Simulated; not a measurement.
**LiF: what a guessed cell relaxes into**

Aim: relax a trial structure of LiF and see where it ends, then test the end with a random kick.

Method: DFT PBE, scalar-relativistic, plane waves, PAW.

**1. Starting point**

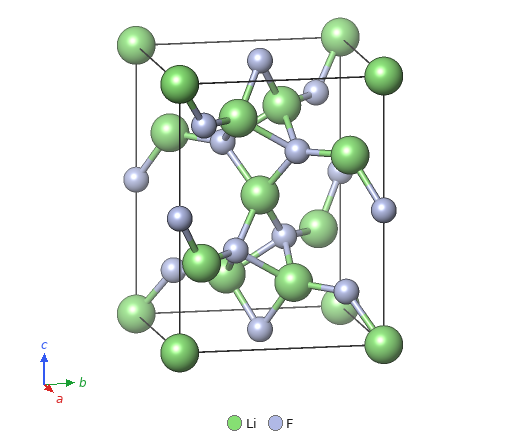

The starting structure, seen slightly off an axis (lithium green, fluorine light blue). Atoms on the faces are drawn again on the opposite ones. The cell drawn here is the conventional one.

Structure file:

```xyz
10
Lattice="-2.9712 2.9712 3.8969 2.9712 -2.9712 3.8969 2.9712 2.9712 -3.8969" Properties=species:S:1:pos:R:3 pbc="T T T"
Li    0.8093   -0.8093    2.4163
Li    2.1619    2.1619    1.4806
Li    0.0000    0.0000    0.0000
Li    0.8093    0.8093    5.3775
Li   -0.8093    0.8093    2.4163
F     0.8972    0.8972    1.4044
F    -0.8972    0.8972    6.3893
F     0.8972   -0.8972    6.3893
F     2.0740    2.0740   -2.4925
F     0.0000    0.0000    3.8969
```

The start is the relaxed end of an invented cell (made as: 4-connected net, two elements alternating (I-42m, No. 121)), taken up again for a closer look.

**2. Probe: one point on a coarse mesh**

input.yaml reads:

```yaml
crystal:
  lattice:
    - [-2.9712422, 2.9712422, 3.8968642]
    - [2.9712422, -2.9712422, 3.8968642]
    - [2.9712422, 2.9712422, -3.8968642]
  atoms:
    - { symbol: Li, position: [0.173832, 0.446219, 0.0] }
    - { symbol: Li, position: [0.553781, 0.553781, 0.727613] }
    - { symbol: Li, position: [0.0, 0.0, 0.0] }
    - { symbol: Li, position: [0.826168, 0.826168, 0.272387] }
    - { symbol: Li, position: [0.446219, 0.173832, 0.0] }
    - { symbol: F, position: [0.331177, 0.331177, 0.301962] }
    - { symbol: F, position: [0.970785, 0.668823, 0.0] }
    - { symbol: F, position: [0.668823, 0.970785, 0.0] }
    - { symbol: F, position: [0.029215, 0.029215, 0.698038] }
    - { symbol: F, position: [0.5, 0.5, 0.0] }
basis:
  ecutwfc: 420
kpoints:
  mp_grid: { grid: [4, 4, 4] }
hamiltonian:
  xc: pbe
scf:
  occupations: { method: gaussian, width: 0.1 }
  lower_state_search: "off"
output:
  forces: true
  stress: true
  eigenvalues: true
```

The run is started by

```
$ dft run input.yaml --threads 4 --pin off --max-ram 8192MiB --backend cpu --events-out ev --progress --plain --runs-dir out
```

Standard output, cut to the lines that bear on the results:

```text
Warning: RAYON_NUM_THREADS=4 ignored (pool sized by the plan → 4); use --threads N
[...]
Pseudopotentials: kind: paw
Pseudopotential: Li, paw, valence charge 3, recommended cutoff 420 eV (normal), Li.paw
Pseudopotential: F, paw, valence charge 7, recommended cutoff 420 eV (normal), F.paw
Functional definition: PBE
[...]
Crystal: 10 atoms, lattice volume = 137.610 Å³
Basis set: ecut = 420 eV, 2657 PW (Γ), exchange–correlation on 80×80×80 points (8 copies of the dense FFT grid, shifted against one another)
Bands: 35, of which v1, the nominal top of the filled ones, is band 25 counted from 1 (24 counted from 0)
Symmetry: 8 space group operations
Space group: I-42m (ITA 121), of the structure as read, at distance tolerance 5.2e-5 Å
[...]
E sigma→0 (E₀):  -5079.997858 eV
Fermi energy:    0.547783 eV
[...]
--- Forces (eV/Å), atoms counted from 1 ---
  atom   1  Li     0.00460286    -0.00460286     0.00189875
  atom   2  Li    -0.00460286    -0.00460286    -0.00189875
  atom   3  Li    -0.00000000     0.00000000     0.00000000
  atom   4  Li     0.00460286     0.00460286    -0.00189875
  atom   5  Li    -0.00460286     0.00460286     0.00189875
  atom   6  F      0.00026293     0.00026293    -0.00198512
  atom   7  F     -0.00026293     0.00026293     0.00198512
  atom   8  F      0.00026293    -0.00026293     0.00198512
[...]
--- Stress (GPa, compression-positive) ---
        0.034049       0.000000      -0.000000
       -0.000000       0.034049       0.000000
        0.000000       0.000000      -0.000903
  P = ⅓ Tr σ = 0.0224 GPa (0.224 kbar)
--- Band table (eV; the first three rows and the last of 13) ---
[...]
```

Wall time 1.9 s (4 threads of Intel Xeon Platinum 8259CL at 2.50GHz (Skylake/Cascade Lake), shared host); peak memory 0.43 GiB.

Read-out: pressure 0.0 GPa, largest force 0.01 eV/Å, gap on this mesh 6.71 eV. The coarse relaxation is skipped.

**3. Relaxation on the finer mesh**

input.yaml, as its differences from that of step 2:

```diff
@@ -19,3 +19,3 @@
 kpoints:
-  mp_grid: { grid: [4, 4, 4] }
+  mp_grid: { grid: [6, 6, 6] }
 hamiltonian:
@@ -23,4 +23,3 @@
 scf:
-  occupations: { method: gaussian, width: 0.1 }
-  lower_state_search: "off"
+  occupations: { method: gaussian, width: 0.02 }
 output:
@@ -29 +28,10 @@
   eigenvalues: true
+  write_density: true
+  write_potential: true
+  elf: true
+  volumetric_format: npy
+relax:
+  adjacent_minimum: "off"
+  f_tol: 0.01
+  max_steps: 80
+  cell: { stress_tol: 0.05 }
```

The run is started by

```
$ dft run input.yaml --threads 4 --pin off --max-ram 8192MiB --backend cpu --events-out ev --progress --plain --runs-dir out
```

Standard output:

```text
Warning: RAYON_NUM_THREADS=4 ignored (pool sized by the plan → 4); use --threads N
Engine: dft, x86_64-unknown-linux-gnu
Pseudopotentials: kind: paw
Pseudopotential: Li, paw, valence charge 3, recommended cutoff 420 eV (normal), Li.paw
Pseudopotential: F, paw, valence charge 7, recommended cutoff 420 eV (normal), F.paw
Functional definition: PBE
  parameter kappa = 0.804
  parameter beta = 0.06672455060314922
  exchange = pbe_x(kappa = kappa, mu = beta*pi^2/3)
  correlation = pbe_c(beta = beta)
Crystal: 10 atoms, lattice volume = 137.610 Å³
Basis set: ecut = 420 eV, 2657 PW (Γ), exchange–correlation on 80×80×80 points (8 copies of the dense FFT grid, shifted against one another)
Bands: 35, of which v1, the nominal top of the filled ones, is band 25 counted from 1 (24 counted from 0)
Symmetry: 8 space group operations
Space group: I-42m (ITA 121), of the structure as read, at distance tolerance 5.2e-5 Å
k-points: 30 of 216 (time reversal used)
Non-local potential: Li, projectors of the file, l = 0: 3, l = 1: 2, l = 2: 1
Non-local potential: F, projectors of the file, l = 0: 2, l = 1: 2, l = 2: 1
PAW form: soft (Blöchl's): semilocal exchange-correlation on the pseudo side does not see the compensation charge
PAW one-centre angular grid: Li, 110 points (default); XC on 64 Gauss nodes
PAW one-centre angular grid: F, 110 points (default); XC on 64 Gauss nodes
Initial density: superposition of atomic densities (neutral atoms: chi_scale 0, normalization atom), corrected by the library's trained network
Initial wavefunctions: pseudopotential atomic-orbital guess
Functional: x = pbe(κ = 0.804, μ = 0.2195149727645171), c = pbe(β = 0.06672455060314922)
SCF iter   1: F=—  HF=-5079.997157 eV  |F-HF|=—  |Δ(HF+E_count)|=         —  Δρ=7.46e-4  dr2=5.56e-4  ethr=1.77e-3  ⟨swp⟩=6.8  Hψ=4969  notcnv=0  defer=6
preconditioner: auto → Resta (q_TF=auto, 2.305 Å⁻¹)  ε∞=2.3  [insulator: Δε(μ)=6.694 eV  Ē_g=17.240 eV  σ=0.020 eV  W_gap=1.00  n_scr=26 (ndim 8)  ℏωp=20.0 eV  f_vac=0.323  D(μ)=0.00/eV (n_scr^D=0)  ε∞_Penn≈2.3]
SCF iter   2: F=—  HF=-5079.997482 eV  |F-HF|=—  |Δ(HF+E_count)|=   3.25e-4  Δρ=4.15e-4  dr2=1.30e-4  ethr=1.11e-6  ⟨swp⟩=2.0  Hψ=1894  notcnv=0  defer=141
SCF iter   3: F=—  HF=-5079.997976 eV  |F-HF|=—  |Δ(HF+E_count)|=   4.94e-4  Δρ=1.62e-4  dr2=3.61e-5  ethr=2.59e-7  ⟨swp⟩=2.0  Hψ=1518  notcnv=0  defer=141
SCF iter   4: F=—  HF=-5079.998133 eV  |F-HF|=—  |Δ(HF+E_count)|=   1.57e-4  Δρ=2.82e-5  dr2=8.56e-7  ethr=7.22e-8  ⟨swp⟩=2.0  Hψ=1517  notcnv=0  defer=141
SCF iter   5: F=—  HF=-5079.998135 eV  |F-HF|=—  |Δ(HF+E_count)|=   2.11e-6  Δρ=1.99e-5  dr2=3.02e-7  ethr=1.71e-9  ⟨swp⟩=2.0  Hψ=1509  notcnv=0  defer=141
SCF iter   6: F=-5079.998135 eV  HF=-5079.998135 eV  |F-HF|=3.54e-9  |Δ(HF+E_count)|=   4.08e-8  Δρ=4.92e-6  dr2=1.94e-8  ethr=2.00e-10  ⟨swp⟩=10.9  Hψ=6852  notcnv=0
SCF 1 converged in 6 iterations: F = -5079.998135 eV  dr2 = 1.94e-8
relax step   1: F+E_penalty+E_count = -5079.99813504 eV  Δ(F+E_penalty+E_count) = +0.000e0 eV  max|allowed force component| = 4.593e-3 eV/Å  Δτ_max = 0.0000 Å  P = +0.023 GPa  Ω = 137.610 Å³  (6 SCF iters, dr2 threshold 1.00e-7 eV, accepted)
Initial density: handed on by an earlier stage of this run
Initial wavefunctions: pseudopotential atomic-orbital guess (no wavefunctions were taken with the density)
iter 1 solved again at ethr=1.74e-7 eV; its pass at ethr=3.10e-3 eV (dr2=8.68e-5 eV) is discarded
SCF iter   1: F=—  HF=-5079.998089 eV  |F-HF|=—  |Δ(HF+E_count)|=         —  Δρ=8.15e-6  dr2=4.34e-8  ethr=1.74e-7  ⟨swp⟩=3.2  Hψ=7313  notcnv=0
eigensolver tolerance schedule: the retry pair's looser diagonalisation over-reported the residual by 1996.26 of it (diagonalisation noise at 0.13 of the residual, at the tolerance the schedule requests for it); recorded, not acted on — ethr = c·dr2/N_el stays at c = 1.0e-1
preconditioner: auto → Resta (q_TF=auto, 2.305 Å⁻¹)  ε∞=2.3  [insulator: Δε(μ)=6.705 eV  Ē_g=17.245 eV  σ=0.020 eV  W_gap=1.00  n_scr=26 (ndim 8)  ℏωp=20.0 eV  f_vac=0.319  D(μ)=0.00/eV (n_scr^D=0)  ε∞_Penn≈2.3]
SCF iter   2: F=—  HF=-5079.998135 eV  |F-HF|=—  |Δ(HF+E_count)|=   4.65e-5  Δρ=5.22e-6  dr2=2.08e-8  ethr=8.69e-11  ⟨swp⟩=2.6  Hψ=2206  notcnv=0
SCF iter   3: F=—  HF=-5079.998135 eV  |F-HF|=—  |Δ(HF+E_count)|=   1.82e-9  Δρ=2.21e-6  dr2=3.74e-9  ethr=4.17e-11  ⟨swp⟩=2.1  Hψ=1437  notcnv=0
SCF iter   4: F=—  HF=-5079.998135 eV  |F-HF|=—  |Δ(HF+E_count)|=   3.63e-9  Δρ=6.28e-7  dr2=4.06e-10  ethr=7.49e-12  ⟨swp⟩=2.0  Hψ=1750  notcnv=0
SCF iter   5: F=-5079.998135 eV  HF=-5079.998135 eV  |F-HF|=1.18e-11  |Δ(HF+E_count)|=  5.13e-10  Δρ=2.95e-7  dr2=8.93e-11  ethr=1.00e-12  ⟨swp⟩=5.5  Hψ=4168  notcnv=0
SCF 2 converged in 5 iterations: F = -5079.998135 eV  dr2 = 8.93e-11
relax step   2: F+E_penalty+E_count = -5079.99813505 eV  Δ(F+E_penalty+E_count) = -1.052e-8 eV  max|allowed force component| = 4.590e-3 eV/Å  Δτ_max = 0.0000 Å  P = +0.023 GPa  Ω = 137.610 Å³  stress off target by 3.47e-2 GPa  SCF on the basis re-selected at this cell (its energy is not comparable with the rows above)  (5 SCF iters)
basis re-selected at this cell: Δ(F+E_penalty+E_count) = -1.052e-8 eV, ΔP = -0.000 GPa vs the last step (what re-selecting the basis moved, of the pressure what is left beyond the Pulay correction that the steps carried, after the strain that the cell walked since its last selection, with what the two solves' SCF thresholds leave and, on support functions, any second-order correction that the steps lacked; it is no measure of the basis error at this ecutwfc). This SCF's stress stands 3.47e-2 GPa from its target on what of the cell is left free (relax.cell.stress_tol is 5.00e-2 GPa) and its largest allowed force component is 4.59e-3 eV/Å (relax.f_tol is 1.00e-2 eV/Å): within both
SCF converged after 5 iterations
Free energy (F): -5079.998135 eV
Harris-Foulkes:  -5079.998135 eV  (|F-HF|=1.18e-11)
Internal energy: -5079.998135 eV  (E = F + TS)
E sigma→0 (E₀):  -5079.998135 eV
Fermi energy:    0.547158 eV
--- Per-component energies (eV) ---
  E_band       = -759.249235
  E_kinetic    = 1149.869784
  E_local      = -4695.972877  (includes V_loc(G=0)·N_el)
  E_nonlocal   = 201.979852
  E_hartree    = 1783.145063
  E_xc         = -457.467318
  E_vxc        = -586.488027  (∫ρ·V_xc dr)
  E_paw        = -1108.786049  (= ΣΔE_a)
  E_vpaw       = -394.938577  (= ΣTr[D̂ρ^β])
  E_aug_tail   = 0.010379  (compensation charges beyond the density's cutoff)
  E_ewald      = -1952.776968
  E_smearing   = -0.000000  (= −TS)
  E_closure    = -0.000000  (closes the sum)
  Σ components = -5079.998135   (vs F -5079.998135, Δ=0.00e0)
--- Forces (eV/Å), atoms counted from 1 ---
  atom   1  Li     0.00459001    -0.00459001     0.00191950
  atom   2  Li    -0.00459001    -0.00459001    -0.00191950
  atom   3  Li     0.00000000     0.00000000     0.00000000
  atom   4  Li     0.00459001     0.00459001    -0.00191950
  atom   5  Li    -0.00459001     0.00459001     0.00191950
  atom   6  F      0.00025441     0.00025441    -0.00197875
  atom   7  F     -0.00025441     0.00025441     0.00197875
  atom   8  F      0.00025441    -0.00025441     0.00197875
  atom   9  F     -0.00025441    -0.00025441    -0.00197875
  atom  10  F     -0.00000000     0.00000000     0.00000000
  max |Σ_I F_I| component: 3.04e-18 eV/Å
--- Stress (GPa, compression-positive) ---
        0.034651      -0.000000      -0.000000
        0.000000       0.034651       0.000000
        0.000000       0.000000      -0.000277
  P = ⅓ Tr σ = 0.0230 GPa (0.230 kbar)
--- Band table (eV; the first three rows and the last of 30) ---
  k-point 0: bands = ["-43.5264", "-43.5059", "-43.4514", "-43.4514", "-43.4360", "-22.0211", "-21.9870", "-21.8541", "-21.7288", "-21.7288", "-4.5176", "-4.5149", "-4.2808", "-3.9656", "-3.9656", "-3.5687", "-3.5687", "-3.5344", "-3.4967", "-2.9897", "-2.9897", "-2.9868", "-2.8251", "-2.8180", "-2.8180", "3.8997", "8.1238", "8.6640", "8.6640", "8.8169", "10.1726", "10.4155", "10.4155", "10.5173", "11.4986"]
  k-point 1: bands = ["-43.5249", "-43.5072", "-43.4515", "-43.4514", "-43.4361", "-22.0247", "-21.9826", "-21.8533", "-21.7304", "-21.7293", "-4.5695", "-4.4880", "-4.2570", "-4.0117", "-3.8968", "-3.5977", "-3.5717", "-3.4859", "-3.3683", "-3.0498", "-3.0484", "-2.9744", "-2.9205", "-2.8212", "-2.8131", "4.1814", "7.7481", "8.4207", "8.4436", "9.1103", "9.3814", "10.6364", "10.8302", "10.8562", "11.3977"]
  k-point 2: bands = ["-43.5219", "-43.5098", "-43.4515", "-43.4514", "-43.4366", "-22.0319", "-21.9737", "-21.8514", "-21.7336", "-21.7301", "-4.6523", "-4.4271", "-4.1929", "-4.0907", "-3.7535", "-3.6148", "-3.5523", "-3.4498", "-3.2008", "-3.1532", "-3.1119", "-3.0606", "-2.9832", "-2.8734", "-2.8070", "4.9150", "7.4075", "7.7881", "7.9942", "8.1603", "10.3239", "10.3596", "10.5787", "11.3795", "12.1884"]
  k-point 29: bands = ["-43.5160", "-43.5142", "-43.4515", "-43.4515", "-43.4381", "-22.0519", "-21.9537", "-21.8495", "-21.7332", "-21.7332", "-4.8339", "-4.2911", "-4.0340", "-3.7397", "-3.6751", "-3.5872", "-3.5872", "-3.4854", "-3.4854", "-3.1632", "-3.1632", "-3.0187", "-3.0187", "-3.0185", "-2.8623", "5.9097", "6.5823", "6.8248", "7.4517", "7.4517", "10.7011", "11.7940", "11.7940", "11.8222", "12.7047"]
--- Relaxed structure (1 steps of the walk, 1 accepted, 1 SCFs on fresh bases) ---
  F+E_penalty+E_count = -5079.99813505 eV   max|allowed force component| = 4.590e-3 eV/Å   (the final SCF, on the basis selected at the relaxed cell)
  cell:  # Å, volume = 137.6104 Å³
    - [-2.9712422, 2.9712422, 3.8968642]
    - [2.9712422, -2.9712422, 3.8968642]
    - [2.9712422, 2.9712422, -3.8968642]
  atoms:
    - { symbol: Li, position: [0.17383200000000001, 0.44621900000000003, 0.0] }
    - { symbol: Li, position: [0.5537810000000001, 0.5537810000000001, 0.727613] }
    - { symbol: Li, position: [0.0, 0.0, 0.0] }
    - { symbol: Li, position: [0.826168, 0.826168, 0.272387] }
    - { symbol: Li, position: [0.44621900000000003, 0.17383200000000001, 0.0] }
    - { symbol: F, position: [0.331177, 0.331177, 0.301962] }
    - { symbol: F, position: [0.970785, 0.668823, 0.0] }
    - { symbol: F, position: [0.668823, 0.970785, 0.0] }
    - { symbol: F, position: [0.02921499999999999, 0.02921499999999999, 0.698038] }
    - { symbol: F, position: [0.5, 0.5, 0.0] }
```

Run time: 9.3 s. Hardware: 4 threads of Intel Xeon Platinum 8259CL at 2.50GHz (Skylake/Cascade Lake), shared host; peak memory 0.51 GiB.

Step by step:

| step | energy from step 1 (eV/cell) | largest force component (eV/Å) | pressure (GPa) | volume (Å³) |
| --- | --- | --- | --- | --- |
| 1 | 0.0000 | 0.0046 | 0.02 | 137.61 |
| 2 | 0.0000 | 0.0046 | 0.02 | 137.61 |

Step 1 is the start. Step 2 repeats the geometry before it on a plane-wave basis chosen anew for that cell, so its energy need not be comparable with the rows above.

Lengths and angles in the start's conventional setting:

|  | before | after | change |
| --- | --- | --- | --- |
| a (Å) | 5.942 | 5.942 | 0.0 % |
| b (Å) | 5.942 | 5.942 | 0.0 % |
| c (Å) | 7.794 | 7.794 | 0.0 % |
| volume (Å³/atom) | 13.76 | 13.76 | 0.0 % |
| shortest distance (Å) | 1.790 | 1.790 | 0.0 % |
| space group (0.01 Å) | I-42m | I-42m | same |

Forces and stress were held to the start's 8 operations: a distortion of lower symmetry was not tested.

Axes a, b and c in the maps are those of this run's conventional cell (a, b, c = 5.942, 5.942, 7.794 Å).

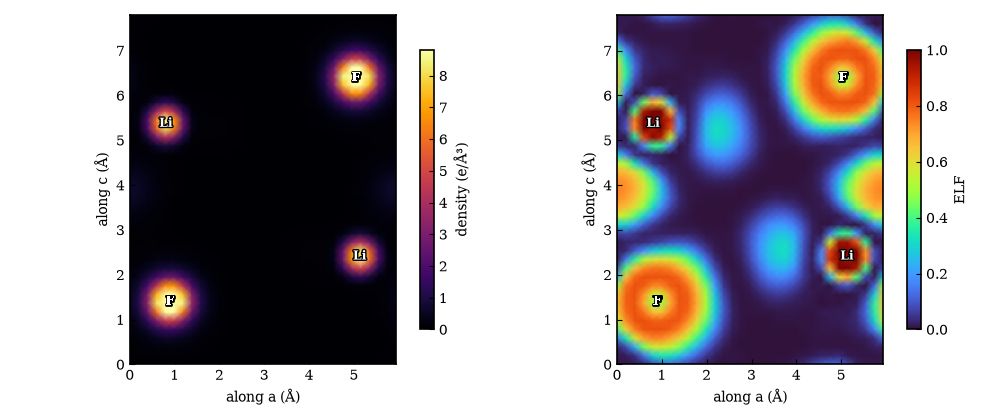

Density (left) and ELF (right) in a lattice plane of the grid's cell (edges 5.94 and 7.79 Å, at 0.136 of the third edge), which holds Li and F. Only atoms in the plane are labelled; the density scale stops at 8.81 e/Å³. Both are smooth fields of the valence electrons: close to the nuclei they are not physical.

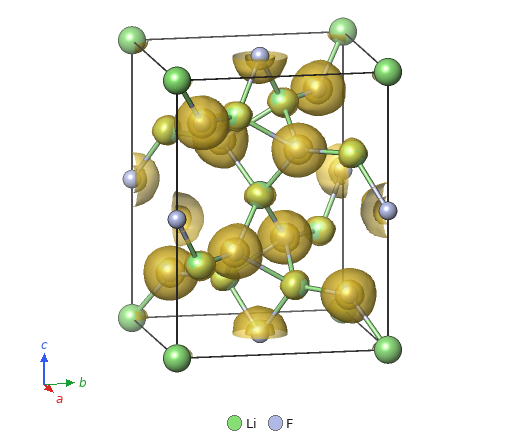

Surface of ELF = 0.77, drawn in one cell.

The highest ELF values outside the cores: 0.83 in the shell around F, 0.6 Å from F.

**4. Changed: symmetry.detect false, ecutwfc 450 eV, dispersion d4**

input.yaml, as its differences from that of step 3:

```diff
@@ -16,4 +16,5 @@
     - { symbol: F, position: [0.5, 0.5, 0.0] }
+  symmetry: { detect: false }
 basis:
-  ecutwfc: 420
+  ecutwfc: "450 eV"
 kpoints:
@@ -22,2 +23,3 @@
   xc: pbe
+  dispersion: d4
 scf:
@@ -26,12 +28,3 @@
   forces: true
+  eigenvalues: true
   stress: true
-  eigenvalues: true
-  write_density: true
-  write_potential: true
-  elf: true
-  volumetric_format: npy
-relax:
-  adjacent_minimum: "off"
-  f_tol: 0.01
-  max_steps: 80
-  cell: { stress_tol: 0.05 }
```

The run is started by

```
$ dft run input.yaml --threads 4 --pin off --max-ram 8192MiB --backend cpu --events-out ev --progress --plain --runs-dir out
```

Standard output, cut to the lines that bear on the results:

```text
Warning: RAYON_NUM_THREADS=4 ignored (pool sized by the plan → 4); use --threads N
[...]
Pseudopotentials: kind: paw
Pseudopotential: Li, paw, valence charge 3, recommended cutoff 420 eV (normal), Li.paw
Pseudopotential: F, paw, valence charge 7, recommended cutoff 420 eV (normal), F.paw
Functional definition: PBE
[...]
Crystal: 10 atoms, lattice volume = 137.610 Å³
[...]
  atom   5  Li    -0.00569049     0.00569047     0.00237626
  atom   6  F      0.00272458     0.00272539    -0.00374167
  atom   7  F     -0.00272621     0.00272642     0.00374217
  atom   8  F      0.00272771    -0.00272690     0.00374277
[...]
--- Stress (GPa, compression-positive) ---
       -0.428305      -0.000003      -0.000000
       -0.000003      -0.428304      -0.000000
       -0.000000      -0.000000      -0.474160
  P = ⅓ Tr σ = -0.4436 GPa (-4.436 kbar)
--- Band table (eV; the first three rows and the last of 112) ---
[...]
```

It took 13 s on 4 threads of Intel Xeon Platinum 8259CL at 2.50GHz (Skylake/Cascade Lake), shared host; peak memory 0.74 GiB.

```csv
run,ending,energy change,pressure (GPa),gap (eV),force (eV/Å),cycles,time
step 3,converged,0,0.0,6.71,0.01,-,9.3 s
variant,converged,-38.8 meV/atom (offset of the dispersion model),-0.4,6.71,0.01,6,13 s
```

Changing the use of symmetry, cutoff and dispersion term moves the energy by -38.8 meV/atom, and the pressure goes from 0.0 to -0.4 GPa.

**5. Reference for the kick test**

input.yaml reads:

```yaml
crystal:
  lattice:
    - [2.9712422, 2.9712422, -3.8968642]
    - [-2.9712422, 2.9712422, 3.8968642]
    - [2.9712422, -2.9712422, 3.8968642]
  atoms:
    - { symbol: Li, position: [0.0, 0.173832, 0.446219] }
    - { symbol: Li, position: [0.727613, 0.553781, 0.553781] }
    - { symbol: Li, position: [0.0, 0.0, 0.0] }
    - { symbol: Li, position: [0.272387, 0.826168, 0.826168] }
    - { symbol: Li, position: [0.0, 0.446219, 0.173832] }
    - { symbol: F, position: [0.301962, 0.331177, 0.331177] }
    - { symbol: F, position: [0.0, 0.970785, 0.668823] }
    - { symbol: F, position: [1.0, 0.668823, 0.970785] }
    - { symbol: F, position: [0.698038, 0.029215, 0.029215] }
    - { symbol: F, position: [0.0, 0.5, 0.5] }
basis:
  ecutwfc: 420
kpoints:
  mp_grid: { grid: [4, 4, 4] }
hamiltonian:
  xc: pbe
scf:
  occupations: { method: gaussian, width: 0.1 }
  lower_state_search: "off"
output:
  forces: true
  stress: true
  eigenvalues: true
```

The run is started by

```
$ dft run input.yaml --threads 4 --pin off --max-ram 8192MiB --backend cpu --events-out ev --progress --plain --runs-dir out
```

Standard output, cut to the lines that bear on the results:

```text
Warning: RAYON_NUM_THREADS=4 ignored (pool sized by the plan → 4); use --threads N
[...]
Pseudopotentials: kind: paw
Pseudopotential: Li, paw, valence charge 3, recommended cutoff 420 eV (normal), Li.paw
Pseudopotential: F, paw, valence charge 7, recommended cutoff 420 eV (normal), F.paw
Functional definition: PBE
[...]
Crystal: 10 atoms, lattice volume = 137.610 Å³
[...]
  atom   5  Li    -0.00460302     0.00460302     0.00189869
  atom   6  F      0.00026289     0.00026289    -0.00198540
  atom   7  F     -0.00026289     0.00026289     0.00198540
  atom   8  F      0.00026289    -0.00026289     0.00198540
[...]
--- Stress (GPa, compression-positive) ---
        0.034031       0.000000       0.000000
        0.000000       0.034031      -0.000000
        0.000000      -0.000000      -0.000920
  P = ⅓ Tr σ = 0.0224 GPa (0.224 kbar)
--- Band table (eV; the first three rows and the last of 13) ---
[...]
```

Wall time 1.9 s (4 threads of Intel Xeon Platinum 8259CL at 2.50GHz (Skylake/Cascade Lake), shared host); peak memory 0.43 GiB.

The cell holds 10 atoms.

(Continued in part 2 of 2.)
